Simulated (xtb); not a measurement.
# C$_{2}$H$_{6}$F$_{2}$Si: energy and gradient calculation

System: C$_{2}$H$_{6}$F$_{2}$Si.
Method: GFN1-xTB (xtb 6.7.1 later snapshot).

The geometry was optimised with GFN2-xTB.

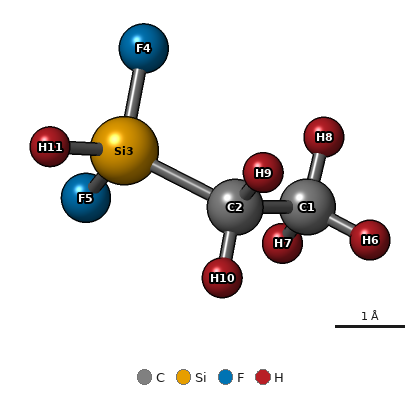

**Figure 1.** The structure as given in the input (ball-and-stick view, seen at an oblique angle; atoms are numbered from 1 in the order of the input). Bond lengths as drawn: C–C 1.53 Å, C–H 1.09 Å, C–Si 1.89 Å, F–Si 1.60 Å and H–Si 1.44 Å.

The input (coord):
```
$coord
     -1.622065316334      1.454389917296     -1.516637495841  c
     -0.614104298720     -1.120872153561     -0.662897027257  c
      1.928824558144     -0.856480571464      1.833601258724  si
      4.181869427491      0.894671936443      0.829533076927  f
      0.905632347966      0.754492052518      4.180811180861  f
     -3.078760699502      1.218136357195     -2.949144384613  h
     -2.434666447184      2.477374257601      0.069655304954  h
     -0.110832437209      2.596899434983     -2.312930290236  h
      0.117540964952     -2.130779589083     -2.305806022746  h
     -2.184731269941     -2.250210280159      0.053025715057  h
      3.034484416402     -3.145354648133      2.819565864248  h
$end
```

File .CHRG:
```
0
```

File .UHF:
```
0
```

Run as:
```bash
xtb --json --grad --gfn 1 -P 1 -- coord | tee xtb.out
```

Output:
```
* xtb version 6.7.1
   ID    Z sym.   atoms
    1    6 c      1, 2
    2   14 si     3
    3    9 f      4, 5
    4    1 h      6-11

           -------------------------------------------------
          |                Calculation Setup                |
           -------------------------------------------------

          program call               : xtb --json --grad --gfn 1 -P 1 -- coord
          coordinate file            : coord
          omp threads                :                     1

           -------------------------------------------------
          |                 G F N 1 - x T B                 |
           -------------------------------------------------

      * Hamiltonian:
        H0-scaling (s, p, d)           1.850000    2.250000    2.000000
        zeta-weighting                 0.000000
      * Dispersion:
        s8                             2.400000
        a1                             0.630000
        a2                             5.000000
        s9                             0.000000
      * Repulsion:
        kExp                           1.500000
        rExp                           1.000000
      * Coulomb:
        alpha                          2.000000
        third order                    atomic
        anisotropic                    false
      * Halogen bond correction:
        rad-scale                      1.300000
        damping                        0.440000

          ...................................................
          :                      SETUP                      :
          :.................................................:
          :  # basis functions                  38          :
          :  # atomic orbitals                  37          :
          :  # shells                           23          :
          :  # electrons                        32          :
          :  # halogen bonds                     0          :
          :  max. iterations                   250          :
          :  Hamiltonian                  GFN1-xTB          :
          :  restarted?                      false          :
          :  GBSA solvation                  false          :
          :  PC potential                    false          :
          :  electronic temp.          300.0000000     K    :
          :  accuracy                    1.0000000          :
          :  -> integral cutoff          0.2500000E+02      :
          :  -> integral neglect         0.1000000E-07      :
          :  -> SCF convergence          0.1000000E-05 Eh   :
          :  -> wf. convergence          0.2000000E-04 e    :
          :  Broyden damping             0.4000000          :
          :  net charge                          0          :
          :  unpaired electrons                  0          :
          ...................................................

 iter      E             dE          RMSdq      gap      omega  full diag
   1    -19.8952231 -0.198952E+02  0.772E+00    7.43       0.0  T
   2    -19.9037711 -0.854800E-02  0.459E+00    7.43       1.0  T
   3    -19.9041310 -0.359959E-03  0.376E-01    7.36       1.0  T
   4    -19.9042046 -0.735816E-04  0.190E-01    7.47       1.0  T
   5    -19.9049527 -0.748153E-03  0.432E-02    7.42       1.0  T
   6    -19.9049524  0.364350E-06  0.290E-02    7.41       1.0  T
   7    -19.9049654 -0.130165E-04  0.214E-03    7.42      14.1  T
   8    -19.9049655 -0.622371E-07  0.272E-04    7.42     111.1  T
   9    -19.9049655 -0.502975E-09  0.185E-04    7.42     163.2  T
  10    -19.9049655 -0.650047E-09  0.190E-05    7.42    1583.8  T

   *** convergence criteria satisfied after 10 iterations ***

         #    Occupation            Energy/Eh            Energy/eV
      -------------------------------------------------------------
         1        2.0000           -0.8342187             -22.7002
       ...           ...                  ...                  ...
        10        2.0000           -0.5327157             -14.4959
        11        2.0000           -0.5247799             -14.2800
        12        2.0000           -0.5213139             -14.1857
        13        2.0000           -0.5068918             -13.7932
        14        2.0000           -0.4879394             -13.2775
        15        2.0000           -0.4800199             -13.0620
        16        2.0000           -0.4373159             -11.9000 (HOMO)
        17                         -0.1647439              -4.4829 (LUMO)
        18                         -0.1540074              -4.1908
        19                         -0.1303700              -3.5475
        20                         -0.0817765              -2.2253
        21                         -0.0726232              -1.9762
       ...                                ...                  ...
        37                          1.3982280              38.0477
      -------------------------------------------------------------
                  HL-Gap            0.2725720 Eh            7.4171 eV
             Fermi-level           -0.3010299 Eh           -8.1914 eV

 SCC (total)                   0 d,  0 h,  0 min,  0.006 sec
 SCC setup                      ...        0 min,  0.000 sec (  1.003%)
 Dispersion                     ...        0 min,  0.000 sec (  0.493%)
 classical contributions        ...        0 min,  0.000 sec (  0.113%)
 integral evaluation            ...        0 min,  0.001 sec ( 22.396%)
 iterations                     ...        0 min,  0.002 sec ( 34.021%)
 molecular gradient             ...        0 min,  0.003 sec ( 40.088%)
 printout                       ...        0 min,  0.000 sec (  1.720%)

         :::::::::::::::::::::::::::::::::::::::::::::::::::::
         ::                     SUMMARY                     ::
         :::::::::::::::::::::::::::::::::::::::::::::::::::::
         :: total energy             -19.766839566434 Eh    ::
         :: gradient norm              0.025572492040 Eh/a0 ::
         :: HOMO-LUMO gap              7.417062394835 eV    ::
         ::.................................................::
         :: SCC energy               -19.904965460703 Eh    ::
         :: -> electrostatic           0.025186753691 Eh    ::
         :: repulsion energy           0.141324557212 Eh    ::
         :: dispersion energy         -0.003198662943 Eh    ::
         :: halogen bond corr.         0.000000000000 Eh    ::
         :: add. restraining           0.000000000000 Eh    ::
         :: total charge              -0.000000000000 e     ::
         :::::::::::::::::::::::::::::::::::::::::::::::::::::

           -------------------------------------------------
          |                Property Printout                |
           -------------------------------------------------

    * Orbital Energies and Occupations

         #    Occupation            Energy/Eh            Energy/eV
      -------------------------------------------------------------
         1        2.0000           -0.8342187             -22.7002
       ...           ...                  ...                  ...
         4        2.0000           -0.6113407             -16.6354
         5        2.0000           -0.5862401             -15.9524
         6        2.0000           -0.5567073             -15.1488
         7        2.0000           -0.5511359             -14.9972
         8        2.0000           -0.5494767             -14.9520
         9        2.0000           -0.5420784             -14.7507
        10        2.0000           -0.5327157             -14.4959
        11        2.0000           -0.5247799             -14.2800
        12        2.0000           -0.5213139             -14.1857
        13        2.0000           -0.5068918             -13.7932
        14        2.0000           -0.4879394             -13.2775
        15        2.0000           -0.4800199             -13.0620
        16        2.0000           -0.4373159             -11.9000 (HOMO)
        17                         -0.1647439              -4.4829 (LUMO)
        18                         -0.1540074              -4.1908
        19                         -0.1303700              -3.5475
        20                         -0.0817765              -2.2253
        21                         -0.0726232              -1.9762
        22                         -0.0700738              -1.9068
        23                         -0.0558888              -1.5208
        24                         -0.0344917              -0.9386
        25                         -0.0062415              -0.1698
        26                          0.0632291               1.7206
        27                          0.0789589               2.1486
       ...                                ...                  ...
        37                          1.3982280              38.0477
      -------------------------------------------------------------
                  HL-Gap            0.2725720 Eh            7.4171 eV
             Fermi-level           -0.3010299 Eh           -8.1914 eV

  Mulliken/CM5 charges         n(s)   n(p)   n(d)
     1     -0.06624 -0.21392   1.000  3.066  0.000
     2     -0.11432 -0.18485   1.012  3.103  0.000
     3      0.51034  0.32221   1.113  1.418  0.958
     4     -0.23448 -0.21472   1.763  5.472  0.000
     5     -0.23451 -0.21477   1.763  5.472  0.000
     6      0.02097  0.07255   0.979  0.000  0.000
     7      0.03511  0.08868   0.965  0.000  0.000
     8      0.03510  0.08866   0.965  0.000  0.000
     9      0.03753  0.09565   0.962  0.000  0.000
    10      0.03743  0.09554   0.963  0.000  0.000
    11     -0.02695  0.06497   1.027  0.000  0.000

Wiberg/Mayer (AO) data.
largest (>0.10) Wiberg bond orders for each atom

 ---------------------------------------------------------------------------
     #   Z sym  total        # sym  WBO       # sym  WBO       # sym  WBO
 ---------------------------------------------------------------------------
     1   6      3.997 --     6      0.986     2      0.985     8      0.984
                             7      0.984
     2   6      3.972 --     3      1.019     1      0.985     9      0.944
                            10      0.944
     3  14      4.611 --     4      1.256     5      1.256     2      1.019
                            11      0.929
     4   9      1.315 --     3      1.256
     5   9      1.315 --     3      1.256
     6   1      1.008 --     1      0.986
     7   1      1.003 --     1      0.984
     8   1      1.003 --     1      0.984
     9   1      1.004 --     2      0.944
    10   1      1.004 --     2      0.944
    11   1      0.998 --     3      0.929
 ---------------------------------------------------------------------------

Topologies differ in total number of bonds
Writing topology from bond orders to xtbtopo.mol

 dipole moment from electron density (au)
     X       Y       Z
  -0.4813  -0.7166  -0.5006  total (Debye):    2.536

           -------------------------------------------------
          | TOTAL ENERGY              -19.766839566434 Eh   |
          | GRADIENT NORM               0.025572492040 Eh/α |
          | HOMO-LUMO GAP               7.417062394835 eV   |
           -------------------------------------------------

------------------------------------------------------------------------
------------------------------------------------------------------------
 total:
 *  cpu-time:     0 d,  0 h,  0 min,  0.011 sec
 * ratio c/w:     1.000 speedup
 SCF:
 *  cpu-time:     0 d,  0 h,  0 min,  0.006 sec
 * ratio c/w:     1.000 speedup
```

Standard error:
```
normal termination of xtb
```

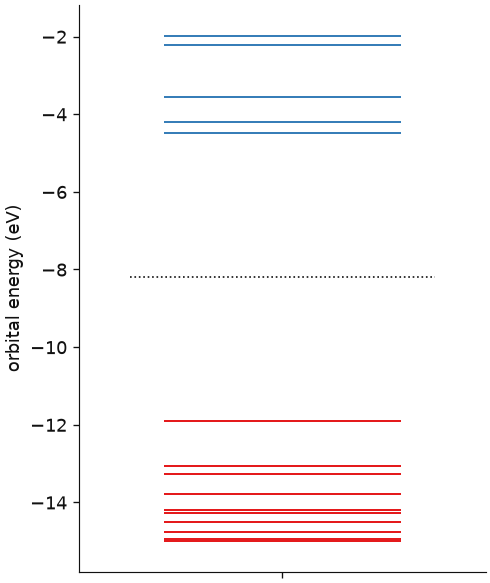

**Figure 2.** Orbital energies near the frontier; the dotted line parts filled from empty levels, and levels within 0.02 eV of each other stand side by side. Highest filled −11.90 eV, lowest empty −4.48 eV, 7.42 eV apart.

Key numbers:

| quantity | value |
| --- | --- |
| outcome | converged |
| electrons treated | 32 |
| total energy | −19.766840 hartree |
| dispersion energy | −0.003199 hartree |
| basis functions | 38 |
| largest force | 0.999 eV/Å |
| HOMO | −11.90 eV |
| LUMO | −4.48 eV |
| dipole moment | 2.54 D |
| hardware | 1 thread of Arm Neoverse V2, 24 GiB of memory available, shared host |
| peak memory | 0.077 GiB |
